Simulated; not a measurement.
# Li2TiO2: geometry relaxation (part 1 of 3)

Li2TiO2 (P4/mmm, 5 atoms in the cell), computed with DFT PBE, scalar-relativistic, plane waves, PAW, spin-polarised.

The structure was made by a generator, so it may or may not be a known phase. Figures and captions count atoms from 1; the log counts them from 0 in places.

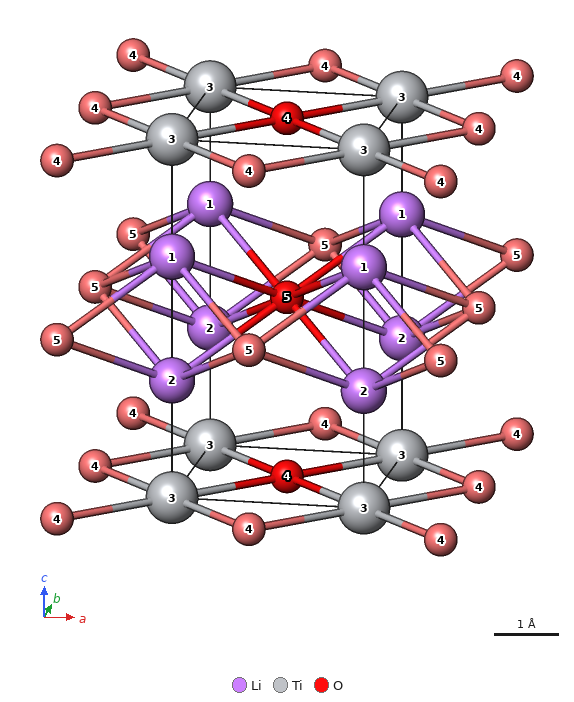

**Figure 1.** The structure as given in the input (ball-and-stick view of the cell of the calculation, seen slightly off an axis; neighbours outside the cell are drawn fainter; atoms are numbered from 1 in the order of the input).

The input
```yaml
crystal:
  lattice:
    - [3.07557287, 0.0, 0.0]
    - [0.0, 3.07557287, 0.0]
    - [0.0, 0.0, 5.85761866]
  atoms:
    - { symbol: Li, position: [0.0, 0.0, 0.67255167] }
    - { symbol: Li, position: [0.0, 0.0, 0.32744833] }
    - { symbol: Ti, position: [0.0, 0.0, 0.0], spin: 1.0 }
    - { symbol: O, position: [0.5, 0.5, 0.0] }
    - { symbol: O, position: [0.5, 0.5, 0.5] }
basis:
  ecutwfc: 420
kpoints:
  mp_grid: { grid: [6, 6, 4] }
hamiltonian:
  xc: pbe
scf:
  occupations: { method: gaussian, width: 0.1 }
  lower_state_search: "off"
output:
  forces: true
  stress: true
  eigenvalues: true
  populations: true
magnetization:
  spin_polarized: true
relax:
  adjacent_minimum: "off"
  f_tol: 0.04
  max_steps: 70
  cell: { stress_tol: 0.4 }
```

Run on 1 thread of Intel Xeon (Sapphire Rapids), 32 GiB of memory available, shared host.

Run as:
```bash
dft run input.yaml --threads 1 --pin off --max-ram 2560MiB --backend cpu --events-out ev --progress --plain --runs-dir out
```

What the program printed
```
Engine: dft, x86_64-unknown-linux-gnu
Pseudopotentials: kind: paw
Pseudopotential: Li, paw, valence charge 3, recommended cutoff 420 eV (normal), Li.paw
Pseudopotential: Ti, paw, valence charge 12, recommended cutoff 420 eV (normal), Ti.paw
Pseudopotential: O, paw, valence charge 6, recommended cutoff 420 eV (normal), O.paw
Functional definition: PBE
  parameter kappa = 0.804
  parameter beta = 0.06672455060314922
  exchange = pbe_x(kappa = kappa, mu = beta*pi^2/3)
  correlation = pbe_c(beta = beta)
Crystal: 5 atoms, lattice volume = 55.408 Å³
Basis set: ecut = 420 eV, 1075 PW (Γ), exchange–correlation on 48×48×80 points (8 copies of the dense FFT grid, shifted against one another)
Bands: 21, of which v1, the nominal top of the filled ones, is band 15 counted from 1 (14 counted from 0)
Symmetry: 16 space group operations
Space group: P4/mmm (ITA 123), of the structure as read, at distance tolerance 3.8e-5 Å
Magnetic group: BNS 123.339 (UNI 999), of the structure as read, at distance tolerance 3.8e-5 Å
k-points: 30 of 144
Non-local potential: Li, projectors of the file, l = 0: 3, l = 1: 2, l = 2: 1
Non-local potential: Ti, projectors of the file, l = 0: 3, l = 1: 2, l = 2: 3, l = 3: 1
Non-local potential: O, projectors of the file, l = 0: 2, l = 1: 2, l = 2: 1
PAW form: soft (Blöchl's): semilocal exchange-correlation on the pseudo side does not see the compensation charge
PAW one-centre angular grid: Li, 110 points (default); XC on 64 Gauss nodes
PAW one-centre angular grid: Ti, 590 points (default); XC on 64 Gauss nodes
PAW one-centre angular grid: O, 110 points (default); XC on 64 Gauss nodes
Initial density: superposition of atomic densities (chi_scale 0.1, normalization cell, long waves kept (reshape's long-wave potential 0.21 eV rms))
Starting moments: Σ|m| = 1 μB on 1 of 5 sites
Initial wavefunctions: pseudopotential atomic-orbital guess
Functional: x = pbe(κ = 0.804, μ = 0.2195149727645171), c = pbe(β = 0.06672455060314922)
SCF iter   1: F=—  HF=-4052.473285 eV  |F-HF|=—  |Δ(HF+E_count)|=         —  Δρ=2.44e-1 (↑2.27e-1 ↓2.44e-1)  dr2=2.33e2  dr2_m=6.32e-2  M=0.885 μB ∫|m|=0.896 μB  β_m=0.30  ethr=3.10e-3  ⟨swp⟩=5.6  Hψ=5566  notcnv=0
preconditioner: auto → Kerker (q_TF=auto, 2.463 Å⁻¹)  [metal: Δε(μ)=0.028 eV  Ē_g=7.876 eV  σ=0.100 eV  W_gap=0.16  n_scr=16 (ndim 8)  ℏωp=21.2 eV  f_vac=0.000  D(μ)=5.27/eV (n_scr^D=58)]
spin=Collinear: Kerker preconditioning applied to the charge; magnetization (m = ρ↑ − ρ↓) channel mixes plain (no charge-response kernel on spin).
SCF iter   2: F=—  HF=-4046.475245 eV  |F-HF|=—  |Δ(HF+E_count)|=    6.00e0  Δρ=1.12e-1 (↑1.12e-1 ↓8.96e-2)  dr2=2.31e1  dr2_m=2.60e-1  M=0.515 μB ∫|m|=0.537 μB  β_m=0.30  ethr=3.10e-3  ⟨swp⟩=4.0  Hψ=3638  notcnv=0  defer=54
SCF iter   3: F=—  HF=-4043.001612 eV  |F-HF|=—  |Δ(HF+E_count)|=    3.47e0  Δρ=6.06e-2 (↑6.06e-2 ↓4.76e-2)  dr2=8.18e0  dr2_m=8.85e-2  M=0.772 μB ∫|m|=0.801 μB  β_m=0.30  ethr=3.10e-3  ⟨swp⟩=2.7  Hψ=2820  notcnv=0  defer=65
SCF iter   4: F=—  HF=-4041.714569 eV  |F-HF|=—  |Δ(HF+E_count)|=    1.29e0  Δρ=2.34e-2 (↑2.34e-2 ↓1.83e-2)  dr2=1.15e0  dr2_m=1.06e-1  M=1.136 μB ∫|m|=1.169 μB  β_m=1.00  ethr=3.10e-3  ⟨swp⟩=2.4  Hψ=2782  notcnv=0  defer=65
SCF iter   5: F=—  HF=-4041.851194 eV  |F-HF|=—  |Δ(HF+E_count)|=   1.37e-1  Δρ=1.84e-2 (↑1.39e-2 ↓1.84e-2)  dr2=1.03e0  dr2_m=2.23e-2  M=1.363 μB ∫|m|=1.404 μB  β_m=1.00  ethr=3.10e-3  ⟨swp⟩=2.1  Hψ=2010  notcnv=0  defer=64
SCF iter   6: F=—  HF=-4041.744975 eV  |F-HF|=—  |Δ(HF+E_count)|=   1.06e-1  Δρ=1.18e-2 (↑1.18e-2 ↓7.84e-3)  dr2=8.64e-2  dr2_m=2.90e-2  M=1.595 μB ∫|m|=1.641 μB  β_m=1.00  ethr=3.10e-3  ⟨swp⟩=2.4  Hψ=1665  notcnv=0  defer=64
SCF iter   7: F=—  HF=-4041.766027 eV  |F-HF|=—  |Δ(HF+E_count)|=   2.11e-2  Δρ=8.15e-3 (↑6.19e-3 ↓8.15e-3)  dr2=2.55e-1  dr2_m=1.57e-3  M=1.623 μB ∫|m|=1.698 μB  β_m=1.00  ethr=2.88e-4  ⟨swp⟩=2.6  Hψ=2454  notcnv=0  defer=69
SCF iter   8: F=—  HF=-4041.762553 eV  |F-HF|=—  |Δ(HF+E_count)|=   3.47e-3  Δρ=4.89e-3 (↑4.09e-3 ↓4.89e-3)  dr2=6.58e-2  dr2_m=2.37e-3  M=1.690 μB ∫|m|=1.776 μB  β_m=1.00  ethr=2.88e-4  ⟨swp⟩=1.1  Hψ=1193  notcnv=0  defer=69
SCF iter   9: F=—  HF=-4041.770611 eV  |F-HF|=—  |Δ(HF+E_count)|=   8.06e-3  Δρ=6.06e-3 (↑6.06e-3 ↓4.65e-3)  dr2=8.44e-2  dr2_m=5.21e-3  M=1.801 μB ∫|m|=1.889 μB  β_m=1.00  ethr=2.19e-4  ⟨swp⟩=2.0  Hψ=1552  notcnv=0  defer=69
SCF iter  10: F=—  HF=-4041.773334 eV  |F-HF|=—  |Δ(HF+E_count)|=   2.72e-3  Δρ=2.72e-3 (↑2.72e-3 ↓2.44e-3)  dr2=2.07e-2  dr2_m=9.63e-4  M=1.841 μB ∫|m|=1.940 μB  β_m=1.00  ethr=2.19e-4  ⟨swp⟩=1.2  Hψ=1744  notcnv=0  defer=64
SCF iter  11: F=—  HF=-4041.777834 eV  |F-HF|=—  |Δ(HF+E_count)|=   4.50e-3  Δρ=9.61e-4 (↑9.47e-4 ↓9.61e-4)  dr2=4.70e-4  dr2_m=3.04e-4  M=1.862 μB ∫|m|=1.969 μB  β_m=0.30  ethr=6.90e-5  ⟨swp⟩=1.0  Hψ=1195  notcnv=0  defer=64
Mixer restart at iter 11: flushing history
spin-set hold released at iteration 11 (site moments contracting): the magnetisation degrees of freedom join the quasi-Newton model from the next iteration; the mixer history was flushed
SCF iter  12: F=—  HF=-4041.781645 eV  |F-HF|=—  |Δ(HF+E_count)|=   3.81e-3  Δρ=1.13e-3 (↑1.01e-3 ↓1.13e-3)  dr2=4.07e-4  dr2_m=4.41e-4  M=1.874 μB ∫|m|=1.984 μB  β_m=0.65  ethr=1.57e-6  ⟨swp⟩=2.1  Hψ=1515  notcnv=0  defer=64
SCF iter  13: F=—  HF=-4041.788373 eV  |F-HF|=—  |Δ(HF+E_count)|=   6.73e-3  Δρ=4.16e-3 (↑4.16e-3 ↓3.84e-3)  dr2=4.66e-2  dr2_m=1.94e-3  M=1.950 μB ∫|m|=2.067 μB  β_m=0.19  ethr=1.36e-6  ⟨swp⟩=2.0  Hψ=2113  notcnv=0  defer=64  recentre
SCF iter  14: F=—  HF=-4041.784899 eV  |F-HF|=—  |Δ(HF+E_count)|=   3.47e-3  Δρ=1.18e-3 (↑1.07e-3 ↓1.18e-3)  dr2=3.81e-4  dr2_m=5.26e-4  M=1.905 μB ∫|m|=2.020 μB  β_m=0.37  ethr=1.36e-6  ⟨swp⟩=2.0  Hψ=1952  notcnv=0  defer=64
SCF iter  15: F=—  HF=-4041.787522 eV  |F-HF|=—  |Δ(HF+E_count)|=   2.62e-3  Δρ=9.23e-4 (↑9.23e-4 ↓7.04e-4)  dr2=7.19e-4  dr2_m=2.46e-4  M=1.992 μB ∫|m|=2.117 μB  β_m=0.52  ethr=1.27e-6  ⟨swp⟩=2.0  Hψ=2111  notcnv=0  defer=64
SCF iter  16: F=—  HF=-4041.788137 eV  |F-HF|=—  |Δ(HF+E_count)|=   6.15e-4  Δρ=8.53e-4 (↑8.53e-4 ↓8.39e-4)  dr2=7.93e-5  dr2_m=3.39e-4  M=2.077 μB ∫|m|=2.213 μB  β_m=0.76  ethr=1.27e-6  ⟨swp⟩=2.0  Hψ=2237  notcnv=0  defer=64
SCF iter  17: F=—  HF=-4041.788272 eV  |F-HF|=—  |Δ(HF+E_count)|=   1.35e-4  Δρ=7.41e-4 (↑7.03e-4 ↓7.41e-4)  dr2=7.99e-5  dr2_m=2.47e-4  M=2.068 μB ∫|m|=2.202 μB  β_m=0.88  ethr=2.64e-7  ⟨swp⟩=2.0  Hψ=2112  notcnv=0  defer=64
SCF iter  18: F=—  HF=-4041.788630 eV  |F-HF|=—  |Δ(HF+E_count)|=   3.58e-4  Δρ=1.18e-3 (↑5.87e-4 ↓1.18e-3)  dr2=1.33e-3  dr2_m=2.92e-4  M=2.087 μB ∫|m|=2.221 μB  β_m=0.38  ethr=2.64e-7  ⟨swp⟩=2.1  Hψ=1711  notcnv=0  defer=64  recentre
SCF iter  19: F=—  HF=-4041.788587 eV  |F-HF|=—  |Δ(HF+E_count)|=   4.32e-5  Δρ=7.63e-4 (↑4.69e-4 ↓7.63e-4)  dr2=2.01e-4  dr2_m=1.83e-4  M=2.087 μB ∫|m|=2.223 μB  β_m=0.33  ethr=2.64e-7  ⟨swp⟩=2.3  Hψ=1959  notcnv=0  defer=63
SCF iter  20: F=—  HF=-4041.788774 eV  |F-HF|=—  |Δ(HF+E_count)|=   1.87e-4  Δρ=4.09e-4 (↑3.14e-4 ↓4.09e-4)  dr2=4.26e-4  dr2_m=2.23e-5  M=2.106 μB ∫|m|=2.244 μB  β_m=0.63  ethr=2.64e-7  ⟨swp⟩=2.4  Hψ=1973  notcnv=0  defer=63
SCF iter  21: F=—  HF=-4041.788708 eV  |F-HF|=—  |Δ(HF+E_count)|=   6.56e-5  Δρ=5.10e-4 (↑5.10e-4 ↓2.51e-4)  dr2=5.40e-4  dr2_m=3.07e-5  M=2.123 μB ∫|m|=2.264 μB  β_m=0.73  ethr=2.64e-7  ⟨swp⟩=2.1  Hψ=2026  notcnv=0  defer=61
SCF iter  22: F=—  HF=-4041.788749 eV  |F-HF|=—  |Δ(HF+E_count)|=   4.01e-5  Δρ=1.49e-4 (↑1.49e-4 ↓1.41e-4)  dr2=2.77e-6  dr2_m=9.92e-6  M=2.101 μB ∫|m|=2.239 μB  β_m=0.81  ethr=2.64e-7  ⟨swp⟩=2.1  Hψ=1738  notcnv=0  defer=61
SCF iter  23: F=—  HF=-4041.789075 eV  |F-HF|=—  |Δ(HF+E_count)|=   3.27e-4  Δρ=8.15e-5 (↑8.15e-5 ↓3.41e-5)  dr2=5.55e-6  dr2_m=1.39e-6  M=2.108 μB ∫|m|=2.248 μB  β_m=0.78  ethr=9.24e-9  ⟨swp⟩=2.8  Hψ=2288  notcnv=0  defer=61
SCF iter  24: F=—  HF=-4041.789078 eV  |F-HF|=—  |Δ(HF+E_count)|=   2.22e-6  Δρ=1.50e-5 (↑1.50e-5 ↓7.26e-6)  dr2=1.78e-7  dr2_m=4.33e-8  M=2.106 μB ∫|m|=2.245 μB  β_m=0.88  ethr=9.24e-9  ⟨swp⟩=2.0  Hψ=1686  notcnv=0  defer=61
iter 25 did not close the SCF: its close was put off until two iterations running show no level that it waits for move by more than its bar (scf_convergence_deferred on its scf_iter line)
SCF iter  25: F=-4041.789078 eV  HF=-4041.789078 eV  |F-HF|=2.50e-8  |Δ(HF+E_count)|=   7.61e-8  Δρ=3.94e-6 (↑2.41e-6 ↓3.94e-6)  dr2=3.92e-8  dr2_m=2.07e-9  M=2.106 μB ∫|m|=2.246 μB  β_m=0.94  ethr=3.33e-10  ⟨swp⟩=7.1  Hψ=4847  notcnv=0
iter 26 did not close the SCF: its close was put off until two iterations running show no level that it waits for move by more than its bar (scf_convergence_deferred on its scf_iter line)
SCF iter  26: F=-4041.789078 eV  HF=-4041.789078 eV  |F-HF|=7.73e-9  |Δ(HF+E_count)|=   1.08e-9  Δρ=2.10e-6 (↑1.10e-6 ↓2.10e-6)  dr2=1.07e-8  dr2_m=2.95e-10  M=2.106 μB ∫|m|=2.246 μB  β_m=0.97  ethr=1.31e-10  ⟨swp⟩=2.0  Hψ=3086  notcnv=0
SCF iter  27: F=-4041.789078 eV  HF=-4041.789078 eV  |F-HF|=1.54e-9  |Δ(HF+E_count)|=  2.13e-10  Δρ=1.06e-6 (↑8.22e-7 ↓1.06e-6)  dr2=1.82e-9  dr2_m=3.15e-11  M=2.106 μB ∫|m|=2.246 μB  ethr=3.57e-11  ⟨swp⟩=1.6  Hψ=3021  notcnv=0
SCF 1 converged in 27 iterations: F = -4041.789078 eV  dr2 = 1.82e-9
  greatest PAW one-centre occupation: 1.000 electrons in one spin orbital (limit 2), on the Li atom at site 1 (counted from 0), in its partial waves of l = 0
relax step   1: F+E_penalty+E_count = -4041.78907763 eV  Δ(F+E_penalty+E_count) = +0.000e0 eV  max|allowed force component| = 4.582e0 eV/Å  Δτ_max = 0.0000 Å  P = -2.461 GPa  Ω = 55.408 Å³  (27 SCF iters, dr2 threshold 1.00e-7 eV, accepted)
Crystal: 5 atoms, lattice volume = 52.402 Å³
Basis set: ecut = 420 eV, 1009 PW (Γ), exchange–correlation on 48×48×80 points (8 copies of the dense FFT grid, shifted against one another)
Initial density: handed on by an earlier stage of this run
Starting moments: Σ|m| = 1 μB on 1 of 5 sites; this step starts from the density that it was given
Initial wavefunctions: those handed on with the density
iter 1 solved again at ethr=2.32e-3 eV; its pass at ethr=3.10e-3 eV (dr2=6.96e-1 eV) is discarded
```

Run time: the PBE cell relaxation behind this (5 atoms in its input) took 2.3 min of wall time on one thread of Intel Xeon Platinum 8488C (Sapphire Rapids). The machine was shared, so the time is rough. The program was a development build.
